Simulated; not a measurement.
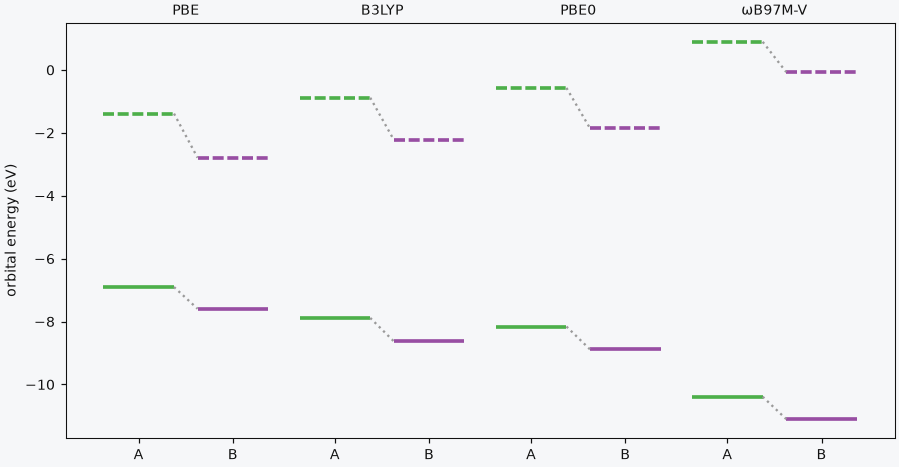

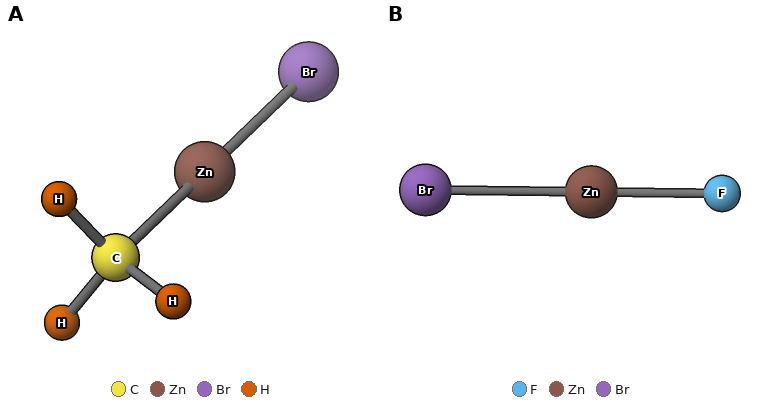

One change: A, CH₃BrZn (SMILES [CH3][Zn][Br]), becomes B, ZnBrF (SMILES [F][Zn][Br]). CH₃ on Zn is replaced by F. HOMO (solid) and LUMO (dashed) computed in def2-TZVPP at PBE0-D4/def2-TZVP geometries, both minima by their frequencies, gas phase. Empty levels above zero depend strongly on the basis.

> What does the change do to HOMO and LUMO?

PBE: the HOMO falls by 0.69 eV, the LUMO falls by 1.40 eV, and the separation goes from 5.51 to 4.80 eV. B3LYP: the HOMO falls by 0.74 eV, the LUMO falls by 1.34 eV, and the separation goes from 7.00 to 6.41 eV. PBE0: the HOMO falls by 0.73 eV, the LUMO falls by 1.28 eV, and the separation goes from 7.59 to 7.03 eV. ωB97M-V: the HOMO falls by 0.71 eV, the LUMO falls by 0.96 eV, and the separation goes from 11.29 to 11.03 eV.

> Do the functionals agree on the effect?

They agree on the direction for both levels; the HOMO shift lies between −0.74 and −0.69 eV and the LUMO shift between −1.40 and −0.96 eV, while the separations themselves differ by up to 6.2 eV between functionals.
